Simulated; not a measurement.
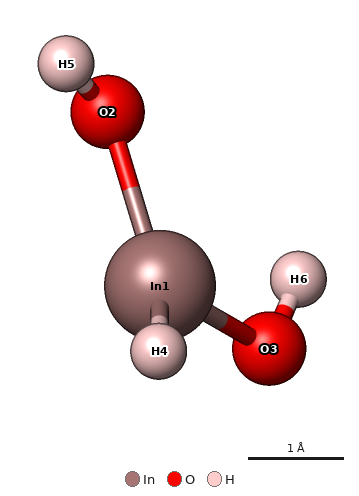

Starting structure of InH$_{3}$O$_{2}$. The picture is a ball-and-stick view, seen from a free direction.

It is one of the separated products of a reaction.

These are results of an electronic-structure code, RKS PBE0-D4/def2-TZVP, not measurements.

Input file:
```yaml
crystal:
  periodic: [false, false, false]
  atoms:
    - {symbol: In, position_ang: [-0.501031, -0.650574, 0.366253]}
    - {symbol: O, position_ang: [0.783738, -0.747351, 1.887100]}
    - {symbol: O, position_ang: [0.645130, -0.933012, -1.269791]}
    - {symbol: H, position_ang: [-2.193260, -0.816554, 0.386025]}
    - {symbol: H, position_ang: [0.368763, -0.774296, 2.751197]}
    - {symbol: H, position_ang: [1.486707, -1.333624, -1.037392]}
basis:
  gaussian: {orbitals: def2-TZVP}
hamiltonian: {xc: pbe0, dispersion: d4}
relax: {f_tol: 0.005, max_steps: 200}
```

Launched with:
```bash
dft run in.yaml --threads 4 --pin off --events-out ev --progress --plain --max-ram 9574MiB
```

Where does the relaxation end?

Answer. The atom that moves furthest after the best rigid fit is H6 (0.20 Å). Largest moves by element: H 0.20 Å, In 0.19 Å, O 0.15 Å. Some distances before and after: In1–O3 2.017 → 1.973 Å, In1–H4 1.700 → 1.692 Å, In1–O2 1.993 → 1.985 Å. Bond angles that change, for instance: O2–In1–O3 104.2° → 106.4°. Groups turn about In1–O3 by about 25°. Over 5 geometry steps the energy falls by 10.5 kJ/mol. Largest force component: 0.69 eV/Å at the start, 0.0032 eV/Å at the end. Cost: 21 s on 4 threads of Intel Xeon @ 2.50GHz (shared host).

Step by step:

| step | E − E(0), kJ/mol | largest force component, eV/Å |
| --- | --- | --- |
| 0 | 0.00 | 0.6923 |
| 1 | -2.96 | 2.2743 |
| 2 | -10.30 | 0.2118 |
| 3 | -10.49 | 0.0722 |
| 4 | -10.51 | 0.0069 |
| 5 | -10.52 | 0.0032 |

The structure at the end:

```xyz
6

In   -0.4938   -0.8369    0.3607
O     0.7725   -0.8170    1.8893
O     0.5986   -1.0721   -1.2658
H    -2.1789   -0.6860    0.3953
H     0.3599   -0.7084    2.7486
H     1.5318   -1.1350   -1.0447
```

After the run, drawn alike:

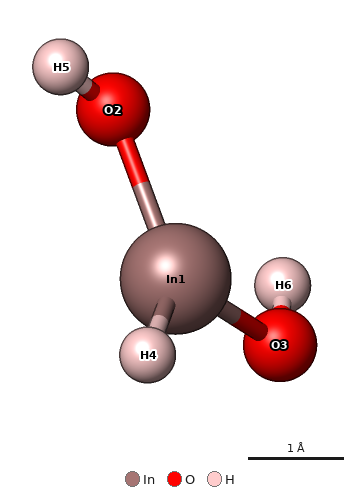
